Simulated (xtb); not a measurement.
**BGeAsH5O (SMILES [GeH3][O]B[AsH]): GFN0-xTB**

Aim: the vertical doublet–quartet gap of BGeAsH5O at GFN0-xTB, from 2 runs. 

The calculation is run with xtb 6.7.1.

18 further runs of the same task are left out: 18 set aside as unsound or not needed.

**1. Starting point**

The species is BGeAsH5O (9 atoms), meant as a doublet with charge 0. As SMILES, `[GeH3][O]B[AsH]`. Geometry: a GFN2-xTB relaxation, a rough one for these elements and not checked as a minimum. This is one conformer, not always the lowest.

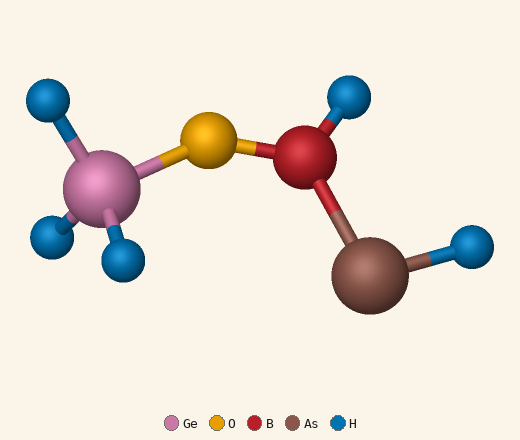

Viewed from a chosen angle; germanium pink, oxygen amber, boron red, arsenic brown, hydrogen blue.

**2. Energy and gradient at GFN0-xTB**

.CHRG reads:

```
0
```

.UHF reads:

```
1
```

mol.xyz reads:

```xyz
9

Ge     0.04323     1.71970     0.02975
O      0.53193     0.16542    -0.54732
B      0.31737    -1.14732    -0.39342
As    -0.96487    -1.88707     0.95056
H     -0.96197     2.21973    -0.96393
H     -0.54468     1.61519     1.41286
H      1.31749     2.50372     0.00835
H      0.94273    -1.84983    -1.11102
H     -0.68123    -3.33955     0.61417
```

Command:

```sh
$ xtb mol.xyz --grad --gfn 0 | tee xtb.out
```

Standard output:

```text
* xtb version 6.7.1
[...]
          :  # basis functions                  38          :
[...]
          :  # electrons                        23          :
[...]
 Zeroth order Hamiltonian       ...        0 min,  0.000 sec ( 10.607%)
[...]
         ::                     SUMMARY                     ::
         :::::::::::::::::::::::::::::::::::::::::::::::::::::
         :: total energy             -11.903577497843 Eh    ::
         :: gradient norm              0.020076638231 Eh/a0 ::
         :: HOMO-LUMO gap              4.119709148443 eV    ::
         ::.................................................::
         :: H0 energy                -11.859499261083 Eh    ::
         :: repulsion energy           0.078876678823 Eh    ::
         :: electrostat energy        -0.112812886938 Eh    ::
         :: -> Gsolv                   0.000000000000 Eh    ::
         ::    -> Gsasa                0.000000000000 Eh    ::
         ::    -> Gshift               0.000000000000 Eh    ::
         :: dispersion energy         -0.002151518305 Eh    ::
         :: short-range corr.         -0.007990510341 Eh    ::
         :: add. restraining           0.000000000000 Eh    ::
         :: total charge               0.000000000000 e     ::
         :::::::::::::::::::::::::::::::::::::::::::::::::::::
[...]
        12        1.0000           -0.3725440             -10.1374 (HOMO)
        13                         -0.2211475              -6.0177 (LUMO)
[...]
     #   Z          covCN         q      C6AA      α(0)
     1  32 Ge       3.628     0.690   173.021    23.482
     2   8 O        1.574    -0.492    22.601     6.427
     3   5 B        2.705     0.032    35.798     9.778
     4  33 As       1.926    -0.058   257.089    29.795
     5   1 H        0.938    -0.107     5.817     3.771
     6   1 H        0.936    -0.110     5.934     3.808
     7   1 H        0.939    -0.105     5.733     3.743
     8   1 H        0.934     0.095     1.831     2.116
     9   1 H        0.970     0.055     2.250     2.344
[...]
     #   Z sym  total        # sym  WBO       # sym  WBO       # sym  WBO
 ---------------------------------------------------------------------------
     1  32 Ge   3.805 --     2 O    1.058     7 H    0.899     5 H    0.899
                             6 H    0.896
     2   8 O    2.386 --     3 B    1.178     1 Ge   1.058
     3   5 B    3.072 --     2 O    1.178     4 As   0.987     8 H    0.858
     4  33 As   2.045 --     3 B    0.987     9 H    0.968
     5   1 H    0.972 --     1 Ge   0.899
     6   1 H    0.972 --     1 Ge   0.896
     7   1 H    0.972 --     1 Ge   0.899
     8   1 H    0.907 --     3 B    0.858
     9   1 H    0.979 --     4 As   0.968
 ---------------------------------------------------------------------------
[...]
          | TOTAL ENERGY              -11.903577497843 Eh   |
          | GRADIENT NORM               0.020076638231 Eh/α |
          | HOMO-LUMO GAP               4.119709148443 eV   |
           -------------------------------------------------
[...]
```

Standard error:

```text
normal termination of xtb
```

Run time: 0.039 s. Hardware: 1 thread of Intel Xeon Platinum 8259CL at 2.50GHz (Skylake/Cascade Lake), shared host.

**3. The quartet, same level**

struc.tmol reads:

```
$coord
      0.081692860368      3.249762016519      0.056219352208  ge
      1.005202017472      0.312598495536     -1.034284902530  o
      0.599742380172     -2.168120577306     -0.743456051950  b
     -1.823340045868     -3.566045477998      1.796298065024  as
     -1.817859840106      4.194681770616     -1.821563703311  h
     -1.029296025561      3.052266739234      2.669918452439  h
      2.489695271933      4.731345092748      0.015779213141  h
      1.781501509468     -3.495672077116     -2.099523518982  h
     -1.287338127879     -6.310834879494      1.160613093961  h
$end
```

Command:

```sh
$ xtb -u 3 --grad --gfn0 -- struc.tmol | tee xtb.out
```

Standard output:

```text
* xtb version 6.7.1
[...]
[WARNING] Please study the warnings concerning your input carefully
-1- prog_main_parseArguments: The use of '--gfn0' is discouraged, please use '--gfn 0' next time
########################################################################
[...]
          :  # basis functions                  38          :
[...]
          :  # electrons                        23          :
[...]
 Zeroth order Hamiltonian       ...        0 min,  0.000 sec ( 11.146%)
[...]
         ::                     SUMMARY                     ::
         :::::::::::::::::::::::::::::::::::::::::::::::::::::
         :: total energy             -11.729072605955 Eh    ::
         :: gradient norm              0.061056732345 Eh/a0 ::
         :: HOMO-LUMO gap              0.347673661190 eV    ::
         ::.................................................::
         :: H0 energy                -11.684994369193 Eh    ::
         :: repulsion energy           0.078876678820 Eh    ::
         :: electrostat energy        -0.112812886938 Eh    ::
         :: -> Gsolv                   0.000000000000 Eh    ::
         ::    -> Gsasa                0.000000000000 Eh    ::
         ::    -> Gshift               0.000000000000 Eh    ::
         :: dispersion energy         -0.002151518305 Eh    ::
         :: short-range corr.         -0.007990510341 Eh    ::
         :: add. restraining           0.000000000000 Eh    ::
         :: total charge              -0.000000000000 e     ::
         :::::::::::::::::::::::::::::::::::::::::::::::::::::
[...]
        13        0.9988           -0.2211475              -6.0177 (HOMO)
        14        0.0012           -0.2083707              -5.6701 (LUMO)
[...]
     #   Z          covCN         q      C6AA      α(0)
     1  32 ge       3.628     0.690   173.021    23.482
     2   8 o        1.574    -0.492    22.601     6.427
     3   5 b        2.705     0.032    35.798     9.778
     4  33 as       1.926    -0.058   257.089    29.795
     5   1 h        0.938    -0.107     5.817     3.771
     6   1 h        0.936    -0.110     5.934     3.808
     7   1 h        0.939    -0.105     5.733     3.743
     8   1 h        0.934     0.095     1.831     2.116
     9   1 h        0.970     0.055     2.250     2.344
[...]
     #   Z sym  total        # sym  WBO       # sym  WBO       # sym  WBO
 ---------------------------------------------------------------------------
     1  32 ge   3.814 --     2 o    1.050     7 h    0.898     5 h    0.895
                             6 h    0.894
     2   8 o    2.515 --     3 b    1.176     1 ge   1.050     4 as   0.192
     3   5 b    2.822 --     2 o    1.176     8 h    0.853     4 as   0.731
     4  33 as   1.965 --     9 h    0.965     3 b    0.731     2 o    0.192
     5   1 h    0.973 --     1 ge   0.895
     6   1 h    0.973 --     1 ge   0.894
     7   1 h    0.973 --     1 ge   0.898
     8   1 h    0.922 --     3 b    0.853
     9   1 h    0.978 --     4 as   0.965
 ---------------------------------------------------------------------------
[...]
          | TOTAL ENERGY              -11.729072605955 Eh   |
          | GRADIENT NORM               0.061056732345 Eh/α |
          | HOMO-LUMO GAP               0.347673661190 eV   |
           -------------------------------------------------
[...]
```

Standard error:

```text
normal termination of xtb
```

Run time: 0.043 s. Hardware: 1 thread of Intel Xeon Platinum 8259CL at 2.50GHz (Skylake/Cascade Lake), shared host.

**4. What came out**

Level: GFN0-xTB.

| quantity | value |
| --- | --- |
| doublet: total energy | -11.90358 Eh |
| doublet: dipole moment | 2.69 D |
| doublet: HOMO energy (partly filled) | -10.14 eV |
| doublet: LUMO energy | -6.02 eV |
| doublet: dispersion energy | -5.65 kJ/mol |
| doublet: largest force on an atom | 0.583 eV/Å |
| doublet: mean polarisability (D4 model) | 85.3 bohr³ |
| quartet: total energy | -11.72907 Eh |
| quartet: dipole moment | 3.14 D |
| quartet: HOMO energy (partly filled) | -6.02 eV |
| quartet: LUMO energy | -5.67 eV |
| quartet: dispersion energy | -5.65 kJ/mol |
| quartet: largest force on an atom | 2.058 eV/Å |
| quartet: mean polarisability (D4 model) | 85.3 bohr³ |
| vertical energy of the quartet above the doublet | 4.749 eV |

In words: The method runs without spin polarisation, so open shells lack the exchange term that lowers high spin: such gaps come out too high and can have the wrong sign. The largest force (doublet) is 0.58 eV/Å: the shape isn't a stationary point for this species at this level. At this shape the quartet lies 4.75 eV (458 kJ/mol) above the doublet.
